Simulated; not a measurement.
# The VSi2N4 monolayer between two gates

Wanted: Fermi level and gate voltage of the VSi2N4 monolayer as it is charged.

Program: an electronic-structure code. Level of theory: plane-wave DFT, PBE-D3(BJ), built-in PAW, in the first sound run; inputs show where later runs differ. Results are calculated unless marked as measured.

### 1. Starting point

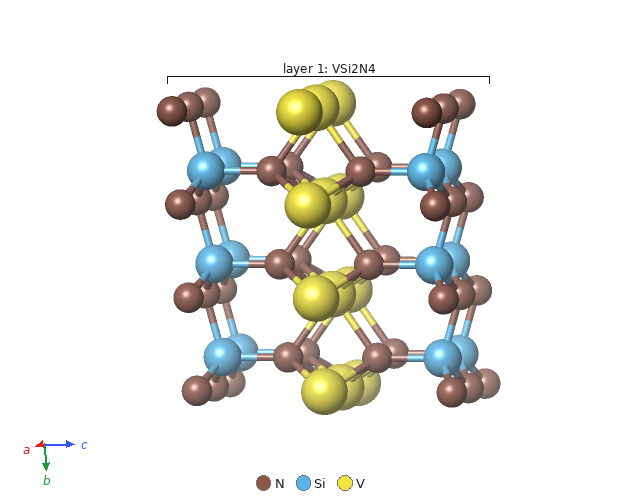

Start, viewed from the side, with the c axis across the page; nitrogen brown, silicon blue, vanadium yellow. 2×3×1 cells are drawn. Bonds to atoms that aren't drawn are left out. Some periodic images of atoms are drawn too.

The cell holds 7 atoms: 4 N, 2 Si and 1 V. Its edges and angles: a = 2.920 Å, b = 2.920 Å, c = 44.631 Å, α = 90.0°, β = 90.0°, γ = 120.0°. Vacuum lies along c.

Coordinates:

```cif
data_structure
_symmetry_space_group_name_H-M 'P 1'
_symmetry_Int_Tables_number 1
_cell_length_a 2.9200
_cell_length_b 2.9200
_cell_length_c 44.6308
_cell_angle_alpha 90.000
_cell_angle_beta 90.000
_cell_angle_gamma 120.000
_cell_volume 329.56
loop_
_atom_site_label
_atom_site_type_symbol
_atom_site_fract_x
_atom_site_fract_y
_atom_site_fract_z
_atom_site_occupancy
N1 N 0.00000 0.00000 0.42347 1
Si2 Si 0.33333 0.66667 0.43399 1
N3 N 0.33333 0.66667 0.47320 1
V4 V 0.00000 0.00000 0.50000 1
N5 N 0.33333 0.66667 0.52680 1
Si6 Si 0.33333 0.66667 0.56601 1
N7 N 0.00000 0.00000 0.57653 1
```

### 2. Relaxing the slab

The starting cell is a guess, so the in-plane lattice and the atoms are relaxed first, with the slab cut off from its images along the normal.

The input, input.yaml:

```yaml
crystal:
  lattice:
    - [2.92, 0.0, 0.0]
    - [-1.46, 2.5287941791, 0.0]
    - [0.0, 0.0, 44.6308141166]
  atoms:
    - { symbol: "N", position: [0.0, 0.0, 0.423474238] }
    - { symbol: Si, position: [0.3333333333, 0.6666666667, 0.4339923585] }
    - { symbol: "N", position: [0.3333333333, 0.6666666667, 0.4732029361] }
    - { symbol: V, position: [0.0, 0.0, 0.5], spin: 1.0 }
    - { symbol: "N", position: [0.3333333333, 0.6666666667, 0.5267970639] }
    - { symbol: Si, position: [0.3333333333, 0.6666666667, 0.5660076415] }
    - { symbol: "N", position: [0.0, 0.0, 0.576525762] }
  periodic: [true, true, false]
magnetization:
  spin_polarized: true
kpoints:
  mp_grid: { grid: [12, 12, 1] }
hamiltonian:
  xc: pbe
  dispersion: d3bj
scf:
  occupations: { method: fermi_dirac, width: 0.05 }
  convergence: { dr2_threshold: 1.0e-09 }
relax:
  f_tol: 0.004
  max_steps: 90
  cell: {}
output:
  write_potential: true
  write_density: true
  volumetric_format: npy
```

Started as:

```bash
> dft run input.yaml --threads 4 --pin off --max-ram 12288MiB --backend cpu --events-out ev --progress --plain --runs-dir out
```

Numbers of over 12 decimals in the logs are rounded to 6 here.

Log:

```text
Warning: relax.cell: scf.convergence.dr2_threshold = 1e-9 eV is looser than the 2.47108561653e-10 eV advised for a relaxation that steers and ends on the stress (1e-10 eV for each atom of the cell: 7, times the square of relax.cell.stress_2d_tol = 0.05 N/m over 16.8 Å (the atoms' height at the walk's start and 5 Å past either face), 2.971e-2 GPa, over a crystal's default 0.05). What an SCF threshold leaves in a stress goes as its square root, and in the free energy as the threshold itself, and one threshold admits the most on a small cell: [figures from the program's tests cut] Set scf.convergence.dr2_threshold to 2.47108561653e-10 eV or tighter. [rest of the remark cut]
Engine: dft, x86_64-unknown-linux-gnu
Pseudopotentials: kind: paw
Pseudopotential: N, paw, valence charge 5, recommended cutoff 420 eV (normal), N.paw
Pseudopotential: Si, paw, valence charge 4, recommended cutoff 420 eV (normal), Si.paw
Pseudopotential: V, paw, valence charge 13, recommended cutoff 420 eV (normal), V.paw
Functional definition: PBE
  parameter kappa = 0.804
  parameter beta = 0.066725
  exchange = pbe_x(kappa = kappa, mu = beta*pi^2/3)
  correlation = pbe_c(beta = beta)
Crystal: 7 atoms, lattice volume = 329.557 Å³
Basis set: ecut = 420 eV, 6389 PW (Γ), exchange–correlation on 40×40×600 points (8 copies of the dense FFT grid, shifted against one another)
Bands: 28, of which v1, the nominal top of the filled ones, is band 21 counted from 1 (20 counted from 0)
Symmetry: 12 space group operations
Space group: P-6m2 (ITA 187), of the structure as read, at distance tolerance 6.9e-5 Å
Magnetic group: BNS 187.209 (UNI 1439), of the structure as read, at distance tolerance 6.9e-5 Å
k-points: 19 of 144 (time reversal used)
Non-local potential: N, projectors of the file, l = 0: 2, l = 1: 2, l = 2: 1
Non-local potential: Si, projectors of the file, l = 0: 2, l = 1: 2, l = 2: 2
Non-local potential: V, projectors of the file, l = 0: 3, l = 1: 2, l = 2: 3, l = 3: 1
PAW form: soft (Blöchl's): semilocal exchange-correlation on the pseudo side does not see the compensation charge
PAW one-centre angular grid: N, 110 points (default); XC on 64 Gauss nodes
PAW one-centre angular grid: Si, 110 points (default); XC on 64 Gauss nodes
PAW one-centre angular grid: V, 590 points (default); XC on 64 Gauss nodes
Initial density: superposition of atomic densities (neutral atoms: chi_scale 0, normalization atom)
Starting moments: Σ|m| = 1 μB on 1 of 7 sites
Initial wavefunctions: pseudopotential atomic-orbital guess
Functional: x = pbe(κ = 0.804, μ = 0.219515), c = pbe(β = 0.066725)
SCF iter   1: F=—  HF=-5737.099106 eV  |F-HF|=—  |Δ(HF+E_count)|=         —  Δρ=4.71e-2 (↑4.71e-2 ↓4.55e-2)  dr2=3.13e1  dr2_m=5.47e-2  M=0.918 μB ∫|m|=0.988 μB  β_m=0.30  ethr=3.10e-3  ⟨swp⟩=14.8  Hψ=9144  notcnv=0
Mixer restart at iter 1: flushing history
preconditioner: auto → Resta (q_TF=auto, 1.928 Å⁻¹)  ε∞=1.9  [insulator: Δε(μ)=0.193 eV  Ē_g=12.308 eV  σ=0.050 eV  W_gap=0.69  n_scr=26 (ndim 8)  ℏωp=11.8 eV  f_vac=0.757  D(μ)=0.94/eV (n_scr^D=10)  ε∞_Penn≈1.9  vacuum switching on, ρ_ref=1.1e-2 e/Å³]
spin=Collinear: Resta preconditioning applied to the charge; magnetization (m = ρ↑ − ρ↓) channel mixes plain (no charge-response kernel on spin).
SCF iter   2: F=—  HF=-5728.312819 eV  |F-HF|=—  |Δ(HF+E_count)|=    8.79e0  Δρ=1.51e-2 (↑1.47e-2 ↓1.51e-2)  dr2=3.19e0  dr2_m=2.18e-2  M=0.917 μB ∫|m|=1.048 μB  β_m=0.34  ethr=3.10e-3  ⟨swp⟩=5.4  Hψ=3644  notcnv=0  defer=85
SCF iter   3: F=—  HF=-5727.850328 eV  |F-HF|=—  |Δ(HF+E_count)|=   4.62e-1  Δρ=8.69e-3 (↑8.69e-3 ↓8.53e-3)  dr2=5.87e-1  dr2_m=1.10e-2  M=0.942 μB ∫|m|=1.081 μB  β_m=0.48  ethr=3.10e-3  ⟨swp⟩=3.6  Hψ=2352  notcnv=0  defer=81
SCF iter   4: F=—  HF=-5728.008209 eV  |F-HF|=—  |Δ(HF+E_count)|=   1.58e-1  Δρ=3.67e-3 (↑3.67e-3 ↓3.17e-3)  dr2=9.80e-2  dr2_m=3.41e-3  M=0.975 μB ∫|m|=1.130 μB  β_m=0.57  ethr=1.43e-3  ⟨swp⟩=3.3  Hψ=2288  notcnv=0  defer=77
SCF iter   5: F=—  HF=-5728.074836 eV  |F-HF|=—  |Δ(HF+E_count)|=         —  Δρ=1.04e-3 (↑7.05e-4 ↓1.04e-3)  dr2=2.09e-3  dr2_m=1.48e-3  M=0.994 μB ∫|m|=1.196 μB  β_m=0.57  ethr=2.39e-4  ⟨swp⟩=3.9  Hψ=2666  notcnv=0  defer=77
SCF iter   6: F=—  HF=-5728.075092 eV  |F-HF|=—  |Δ(HF+E_count)|=   2.57e-4  Δρ=6.06e-4 (↑6.06e-4 ↓3.61e-4)  dr2=1.04e-3  dr2_m=5.49e-4  M=0.995 μB ∫|m|=1.209 μB  β_m=0.71  ethr=5.10e-6  ⟨swp⟩=3.8  Hψ=3004  notcnv=0  defer=77
SCF iter   7: F=—  HF=-5728.075452 eV  |F-HF|=—  |Δ(HF+E_count)|=   3.60e-4  Δρ=3.40e-4 (↑2.48e-4 ↓3.40e-4)  dr2=1.05e-3  dr2_m=1.15e-4  M=0.995 μB ∫|m|=1.217 μB  β_m=0.66  ethr=2.53e-6  ⟨swp⟩=2.8  Hψ=1984  notcnv=0  defer=77
SCF iter   8: F=—  HF=-5728.075313 eV  |F-HF|=—  |Δ(HF+E_count)|=   1.39e-4  Δρ=1.18e-4 (↑3.67e-5 ↓1.18e-4)  dr2=6.25e-5  dr2_m=1.03e-5  M=0.996 μB ∫|m|=1.224 μB  β_m=0.83  ethr=2.53e-6  ⟨swp⟩=2.7  Hψ=1771  notcnv=0  defer=77
SCF iter   9: F=—  HF=-5728.075607 eV  |F-HF|=—  |Δ(HF+E_count)|=   2.94e-4  Δρ=4.36e-5 (↑4.36e-5 ↓1.83e-5)  dr2=5.91e-6  dr2_m=2.12e-6  M=0.996 μB ∫|m|=1.227 μB  β_m=0.80  ethr=1.53e-7  ⟨swp⟩=3.3  Hψ=2383  notcnv=0  defer=77
SCF iter  10: F=—  HF=-5728.075606 eV  |F-HF|=—  |Δ(HF+E_count)|=   5.94e-7  Δρ=1.67e-5 (↑1.67e-5 ↓5.43e-6)  dr2=2.25e-6  dr2_m=1.06e-7  M=0.996 μB ∫|m|=1.228 μB  β_m=0.88  ethr=1.44e-8  ⟨swp⟩=3.0  Hψ=2096  notcnv=0  defer=77
SCF iter  11: F=—  HF=-5728.075606 eV  |F-HF|=—  |Δ(HF+E_count)|=   1.35e-7  Δρ=4.26e-6 (↑4.26e-6 ↓2.19e-6)  dr2=1.58e-7  dr2_m=4.58e-9  M=0.996 μB ∫|m|=1.228 μB  β_m=0.94  ethr=5.48e-9  ⟨swp⟩=2.5  Hψ=1659  notcnv=0  defer=77
SCF iter  12: F=—  HF=-5728.075606 eV  |F-HF|=—  |Δ(HF+E_count)|=   9.56e-9  Δρ=1.09e-6 (↑1.09e-6 ↓7.81e-7)  dr2=1.01e-8  dr2_m=1.31e-10  M=0.996 μB ∫|m|=1.228 μB  β_m=0.97  ethr=3.86e-10  ⟨swp⟩=2.9  Hψ=2250  notcnv=0  defer=77
SCF iter  13: F=—  HF=-5728.075606 eV  |F-HF|=—  |Δ(HF+E_count)|=   1.40e-9  Δρ=2.25e-7 (↑2.25e-7 ↓1.71e-7)  dr2=4.25e-10  dr2_m=9.84e-12  M=0.996 μB ∫|m|=1.228 μB  β_m=0.88  ethr=2.45e-11  ⟨swp⟩=3.5  Hψ=2226  notcnv=0  defer=77
SCF iter  14: F=-5728.075606 eV  HF=-5728.075606 eV  |F-HF|=1.66e-10  |Δ(HF+E_count)|=  1.66e-10  Δρ=1.25e-7 (↑1.13e-7 ↓1.25e-7)  dr2=2.70e-10  dr2_m=3.32e-12  M=0.996 μB ∫|m|=1.228 μB  ethr=1.04e-12  ⟨swp⟩=8.2  Hψ=8142  notcnv=0
SCF 1 converged in 14 iterations: F = -5728.075606 eV  dr2 = 2.70e-10
  greatest PAW one-centre occupation: 1.000 electrons in one spin orbital (limit 2), on the V atom at site 3 (counted from 0), in its partial waves of l = 0
[...]
relax step   7: F+E_penalty+E_count = -5728.25570206 eV  Δ(F+E_penalty+E_count) = -1.897e-5 eV  max|allowed force component| = 5.467e-5 eV/Å  Δτ_max = 0.0007 Å  P = -0.000 N/m  Ω = 317.704 Å³  energy of the carried Pulay correction = +8.150e-3 eV  fix = [c, alpha, beta]  reactions: c +0.000 N/m  (7 SCF iters, accepted)
[...]
relax step   8: F+E_penalty+E_count = -5728.24913160 eV  Δ(F+E_penalty+E_count) = +6.570e-3 eV  max|allowed force component| = 3.881e-4 eV/Å  Δτ_max = 0.0000 Å  P = -0.184 N/m  Ω = 317.704 Å³  fix = [c, alpha, beta]  reactions: c +0.000 N/m  stress off target by 1.84e-1 N/m on what of the cell is left free  SCF on the basis re-selected at this cell (its energy is not comparable with the rows above)  (9 SCF iters)
[...]
relax step   9: F+E_penalty+E_count = -5728.24927622 eV  Δ(F+E_penalty+E_count) = -1.446e-4 eV  max|allowed force component| = 1.163e-3 eV/Å  Δτ_max = 0.0004 Å  P = -0.004 N/m  Ω = 317.531 Å³  energy of the carried Pulay correction = +1.219e-4 eV  fix = [c, alpha, beta]  reactions: c +0.000 N/m  (8 SCF iters, accepted)
iter 1 solved again at ethr=1.38e-7 eV; its pass at ethr=3.10e-3 eV (dr2=5.66e-5 eV) is discarded
SCF iter   1: F=—  HF=-5728.249184 eV  |F-HF|=—  |Δ(HF+E_count)|=         —  Δρ=9.46e-7 (↑9.36e-7 ↓9.46e-7)  dr2=3.36e-9  dr2_m=6.10e-11  M=0.970 μB ∫|m|=1.150 μB  β_m=0.65  ethr=1.38e-7  ⟨swp⟩=6.9  Hψ=15080  notcnv=0
eigensolver tolerance schedule: the retry pair's looser diagonalisation over-reported the residual by 16864.86 of it (diagonalisation noise at 3.02 of the residual, at the tolerance the schedule requests for it); recorded, not acted on — ethr = c·dr2/N_el stays at c = 1.0e-1
preconditioner: auto → LDOS  [metal: Δε(μ)=0.074 eV  Ē_g=11.145 eV  σ=0.050 eV  W_gap=0.34  n_scr=26 (ndim 8)  ℏωp=12.0 eV  f_vac=0.768  D(μ)=0.48/eV (n_scr^D=6)]
spin=Collinear: LDOS preconditioning applied to the charge; magnetization (m = ρ↑ − ρ↓) channel mixes plain (no charge-response kernel on spin).
SCF iter   2: F=—  HF=-5728.249153 eV  |F-HF|=—  |Δ(HF+E_count)|=   3.04e-5  Δρ=7.24e-7 (↑7.24e-7 ↓6.37e-7)  dr2=4.85e-9  dr2_m=3.75e-11  M=0.970 μB ∫|m|=1.150 μB  β_m=0.30  ethr=8.19e-12  ⟨swp⟩=6.5  Hψ=4637  notcnv=0
SCF iter   3: F=—  HF=-5728.249153 eV  |F-HF|=—  |Δ(HF+E_count)|=   1.71e-9  Δρ=4.75e-7 (↑4.75e-7 ↓4.51e-7)  dr2=1.11e-9  dr2_m=9.16e-12  M=0.970 μB ∫|m|=1.150 μB  β_m=0.65  ethr=8.19e-12  ⟨swp⟩=2.5  Hψ=1829  notcnv=0
SCF iter   4: F=—  HF=-5728.249153 eV  |F-HF|=—  |Δ(HF+E_count)|=  1.02e-10  Δρ=4.51e-7 (↑4.51e-7 ↓3.68e-7)  dr2=2.46e-9  dr2_m=1.32e-11  M=0.970 μB ∫|m|=1.150 μB  β_m=0.57  ethr=2.71e-12  ⟨swp⟩=2.7  Hψ=2217  notcnv=0
SCF iter   5: F=-5728.249153 eV  HF=-5728.249153 eV  |F-HF|=2.66e-10  |Δ(HF+E_count)|=   1.08e-9  Δρ=2.58e-7 (↑2.58e-7 ↓2.12e-7)  dr2=7.04e-10  dr2_m=4.94e-12  M=0.970 μB ∫|m|=1.150 μB  ethr=2.44e-12  ⟨swp⟩=14.1  Hψ=8897  notcnv=0
SCF 10 converged in 5 iterations: F = -5728.249153 eV  dr2 = 7.04e-10
relax step  10: F+E_penalty+E_count = -5728.24915322 eV  Δ(F+E_penalty+E_count) = +1.230e-4 eV  max|allowed force component| = 1.177e-3 eV/Å  Δτ_max = 0.0000 Å  P = -0.006 N/m  Ω = 317.531 Å³  fix = [c, alpha, beta]  reactions: c +0.000 N/m  stress off target by 6.19e-3 N/m on what of the cell is left free  SCF on the basis re-selected at this cell (its energy is not comparable with the rows above)  (5 SCF iters)
basis re-selected at this cell: Δ(F+E_penalty+E_count) = +1.230e-4 eV, ΔP = -0.002 N/m vs the last step (what re-selecting the basis moved, of the pressure what is left beyond the Pulay correction that the steps carried, after the strain that the cell walked since its last selection, with what the two solves' SCF thresholds leave and, on support functions, any second-order correction that the steps lacked; it is no m [...]
WARN: The output density's exchange-correlation potential varies sharply where the density is thin. Do not read a vacuum level from v_tot or v_xc, or from such a field of the output density. On a cell that repeats whose density bears no net charge and no dipole along the vacuum's axis use v_es (v_loc + v_h of the components); under efield.dipole_correction with no amplitude use v_es + v_field, which holds any externa [...]
SCF converged after 5 iterations
Magnetization: 0.9705 μB (20.9852 up, 20.0148 down)
Absolute magnetization: 1.1504 μB (∫|ρ↑−ρ↓|, with the PAW one-centre terms)
Spin contamination: 0.0134 ħ² per cell (⟨S²⟩ above its minimum at these occupations)
Per-site moments (μB) at R_I (Å): [(0.00274736, 0.717572), (0.00282708, 0.717572), (-0.036375, 0.722177), (0.723962, 0.834181), (-0.036375, 0.722177), (0.00282708, 0.717572), (0.00274736, 0.717572)]
Free energy (F): -5728.249153 eV
Harris-Foulkes:  -5728.249153 eV  (|F-HF|=2.66e-10)
Internal energy: -5728.244314 eV  (E = F + TS)
E sigma→0 (E₀):  -5728.246734 eV
Entropy (-TS):   -0.004839 eV (-0.691 meV/atom)
Fermi energy:    -5.517778 eV
--- Per-component energies (eV) ---
  E_band       = -831.369701
  E_kinetic    = 960.455915
  E_local      = -185199.858266  (includes V_loc(G=0)·N_el)
  E_nonlocal   = 182.493148
  E_hartree    = 92037.678799
  E_xc         = -487.142314
  E_vxc        = -572.437873  (∫ρ·V_xc dr)
  E_paw        = -2646.755579  (= ΣΔE_a)
  E_vpaw       = -277.380860  (= ΣTr[D̂ρ^β])
  E_aug_tail   = 0.000674  (compensation charges beyond the density's cutoff)
  E_ewald      = 89426.670398
  E_disp       = -1.787090  (pairwise vdW)
  E_smearing   = -0.004839  (= −TS)
  E_closure    = 0.000000  (closes the sum)
  Σ components = -5728.249153   (vs F -5728.249153, Δ=0.00e0)
--- Forces (eV/Å), atoms counted from 1 ---
  atom   1  N      0.00000000    -0.00000000    -0.00044585
  atom   2  Si     0.00000000     0.00000000     0.00020287
  atom   3  N     -0.00000000    -0.00000000     0.00117671
  atom   4  V     -0.00000000    -0.00000000     0.00000000
  atom   5  N      0.00000000    -0.00000000    -0.00117671
  atom   6  Si    -0.00000000     0.00000000    -0.00020287
  atom   7  N      0.00000000    -0.00000000     0.00044585
  max |Σ_I F_I| component: 2.59e-16 eV/Å
--- 2D stress c σ (N/m, compression-positive) ---
       -0.006186       0.000000       0.000000
        0.000000      -0.006186       0.000000
        0.000000       0.000000       0.000000
  P = ½ c Tr σ = -0.0062 N/m
--- Band table (eV; the first three rows and the last of 38) ---
  k-point 0 ↑: bands = [... 17 lower, -7.4307, -7.4137, -7.4137, -5.4990, -2.9803, -2.9803, -2.9008, -2.9008, ... 3 higher]
  k-point 1 ↑: bands = [... 17 lower, -7.6845, -7.5422, -7.2351, -5.5733, -3.0733, -3.0667, -2.9750, -2.8433, ... 3 higher]
  k-point 2 ↑: bands = [... 17 lower, -8.0290, -7.8589, -7.2965, -5.8724, -3.2879, -3.1761, -3.0864, -2.5162, ... 3 higher]
  k-point 18 ↓: bands = [... 17 lower, -9.2015, -7.5373, -6.9235, -5.0497, -3.4228, -2.5128, -2.1828, -1.5828, ... 3 higher]
  the weakly bound empty levels are not read free of the cell's end (no_gap_told)
--- Relaxed structure (8 steps of the walk, 7 accepted, 2 SCFs on fresh bases) ---
  F+E_penalty+E_count = -5728.24915322 eV   max|allowed force component| = 1.177e-3 eV/Å   (the final SCF, on the basis selected at the relaxed cell)
  cell:  # Å, volume = 317.5307 Å³
    - [2.866224, 0.0, 0.0]
    - [-1.433112, 2.482223, 0.0]
    - [0.0, 0.0, 44.6308141166]
  atoms:
    - { symbol: N, position: [1.0573552618555006e-17, -5.1357255561990603e-17, 0.422711] }
    - { symbol: Si, position: [0.333333, 0.666667, 0.434729] }
    - { symbol: N, position: [0.333333, 0.666667, 0.473956] }
    - { symbol: V, position: [1.0573552618555e-17, -5.1357255561990615e-17, 0.500000] }
    - { symbol: N, position: [0.333333, 0.666667, 0.526044] }
    - { symbol: Si, position: [0.333333, 0.666667, 0.565271] }
    - { symbol: N, position: [1.0573552618555006e-17, -5.1357255561990603e-17, 0.577289] }
```

It took 100 s on 4 threads of Intel Xeon Platinum 8559C (Emerald Rapids), shared host; peak memory 0.85 GiB.

Step by step:

```
step  energy less that of the first step (eV)  largest force component (eV/Å)  volume (Å³)
   1                                   0.0000                          1.0528       329.56
   2                                  -0.1620                          0.2337       321.85
   3                                  -0.1798                          0.0706       317.51
   4                                  -0.1796                          0.1423       317.30
   5                                  -0.1801                          0.0150       317.62
   6                                  -0.1801                          0.0049       317.72
   7                                  -0.1801                          0.0001       317.70
  8*                                  -0.1735                          0.0004       317.70
   9                                  -0.1737                          0.0012       317.53
 10*                                  -0.1735                          0.0012       317.53
```

Relaxation steps marked * repeat the geometry before them on a plane-wave basis chosen anew for their cell, so energy and pressure can jump there. Relaxation step 4 was tried and not accepted.

Forces are held to the 12 operations that the run works with; a distortion that breaks them can't arise in this run.

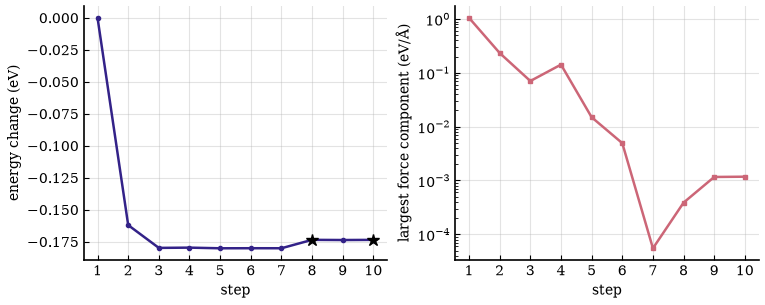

Energy and largest force along the relaxation. Stars mark steps on a basis chosen anew.

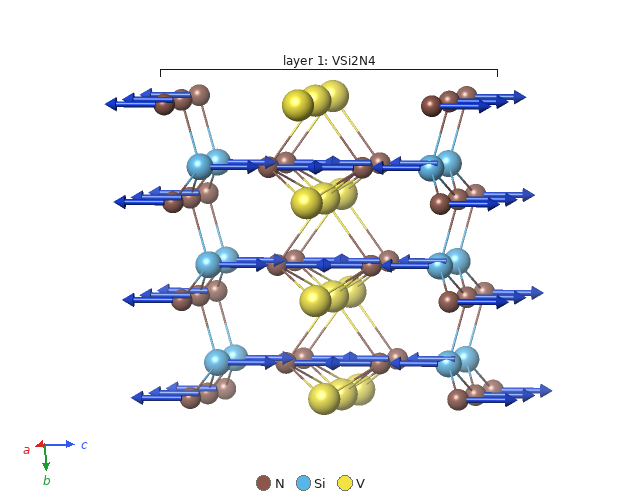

Displacements in the relaxation, exaggerated, measured against the changing cell; the longest in the cell stands for 0.03 Å. Bonds to atoms that aren't drawn are left out. 2×3×1 cells are drawn. Some periodic images of atoms are drawn too.

```
cell as run  before  after  change
      a (Å)   2.920  2.866  -1.8 %
      b (Å)   2.920  2.866  -1.8 %
```

The atoms that moved most (Å, along periodic axes as changes of fractional coordinates times the final cell, across vacuum about the mean position):

```
atom     dx     dy      dz  length
  N7  0.000  0.000   0.034   0.034
  N1  0.000  0.000  -0.034   0.034
  N3  0.000  0.000   0.034   0.034
  N5  0.000  0.000  -0.034   0.034
 Si2  0.000  0.000   0.033   0.033
 Si6  0.000  0.000  -0.033   0.033
```

The relaxed structure:

```xyz
7
Lattice="2.8662 0.0000 0.0000 -1.4331 2.4822 0.0000 0.0000 0.0000 44.6308" Properties=species:S:1:pos:R:3
N     0.0000    0.0000   18.8659
Si    0.0000    1.6548   19.4023
N     0.0000    1.6548   21.1530
V     0.0000    0.0000   22.3154
N     0.0000    1.6548   23.4778
Si    0.0000    1.6548   25.2285
N     0.0000    0.0000   25.7649
```

Numbers from this step:

- energy at zero smearing: -5728.2467 eV
- total moment: 0.9705 μB
- site moments: 0.002747, 0.002827, -0.03637, 0.7240, -0.03637, 0.002827, 0.002747 μB

Site moment by atom:

```
atom  site moment (μB)
  N1             0.003
 Si2             0.003
  N3            -0.036
  V4             0.724
  N5            -0.036
 Si6             0.003
  N7             0.003
```

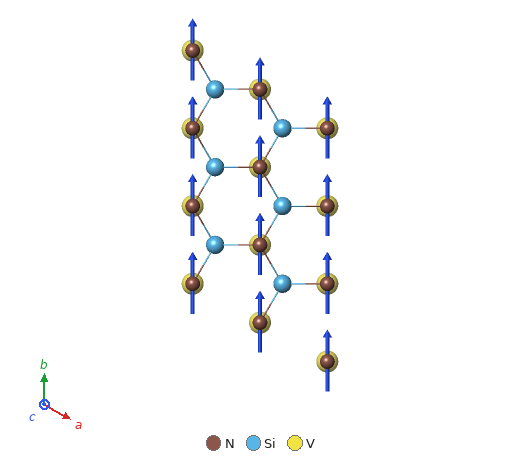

Site moment as arrows, the longest 0.724 μB. Up and down stand for the sign. Arrows give size and sign along the axis of quantisation, drawn up and down the page. Bonds to atoms that aren't drawn are left out. 2×3×1 cells are drawn. Some periodic images of atoms are drawn too.

The lattice constant a goes from 2.920 to 2.866 Å.

(Continued in part 2 of 4.)

[Logs are printed without paths, hosts, clocks, repeated set-up lines and the standing remarks that a program may print on its own settings, such as how far it seeks lower states.]

[Hosts, paths, dates, database ids (printed as entryN), source tags and the programs' standing remarks are cut or masked in the printed files.]

[Maps of the electrostatic potential energy from the program leave out the sawtooth potential of an applied field or a dipole correction, so their vacuum need not be flat; planar profiles and work functions include it.]
